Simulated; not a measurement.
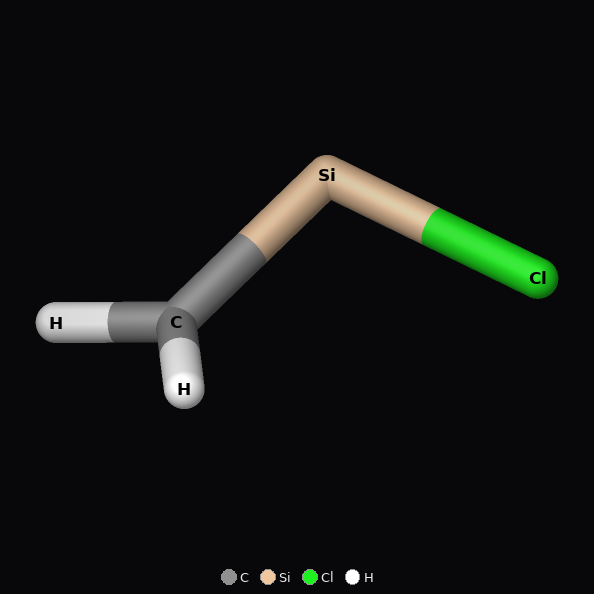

State: neutral, doublet. The geometry was computed by an optimisation with PBE0-D4/def2-TZVP. No frequency run is at hand to confirm it as a minimum. Level of theory: UKS PBE0-D4/def2-TZVP.

Estimate the ⟨S²⟩ of the determinant.

0.813.

Give the dipole moment at this level.

1.87 D.

Run time: the PBE0-D4/def2-TZVP relaxation behind this (5 atoms in its input) took 28 s (wall time) on 2 threads of Arm Neoverse V2. The host was shared, and the program was a development build.
